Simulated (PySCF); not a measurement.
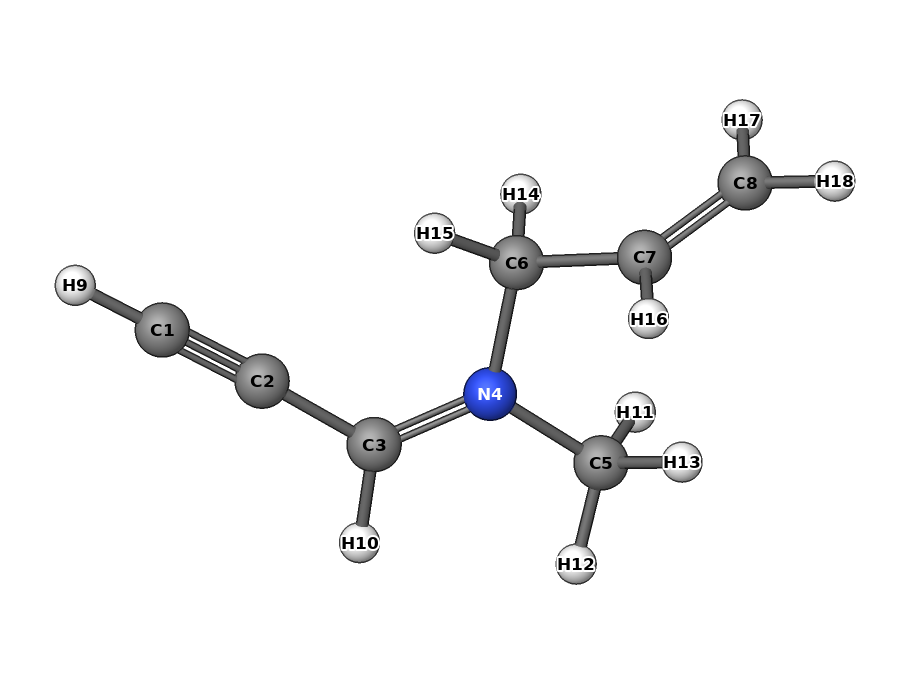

The questions are on isotropic NMR shieldings of the C atoms. The species has charge +1 and is a spin singlet. Geometry: an image of a reaction path computed with GFN2-xTB, not a minimum. Properties computed with GIAO PBE0/pcSseg-1 NMR shielding, non-relativistic, gas phase (PySCF 2.14.0).

Give the isotropic NMR shieldings of the C atoms atom by atom.

```json
{"atom": "C1", "σ (ppm)": "45.3"}
{"atom": "C2", "σ (ppm)": "109.6"}
{"atom": "C3", "σ (ppm)": "26.8"}
{"atom": "C5", "σ (ppm)": "140.2"}
{"atom": "C6", "σ (ppm)": "124.3"}
{"atom": "C7", "σ (ppm)": "53.5"}
{"atom": "C8", "σ (ppm)": "44.3"}
```

The PBE0/pcSseg-1 NMR shielding run behind this (18 atoms in its input) took 41 s of wall time on one thread of Arm Neoverse N1, with a peak memory of 0.86 GiB. The host was shared with other jobs, which can slow a run.
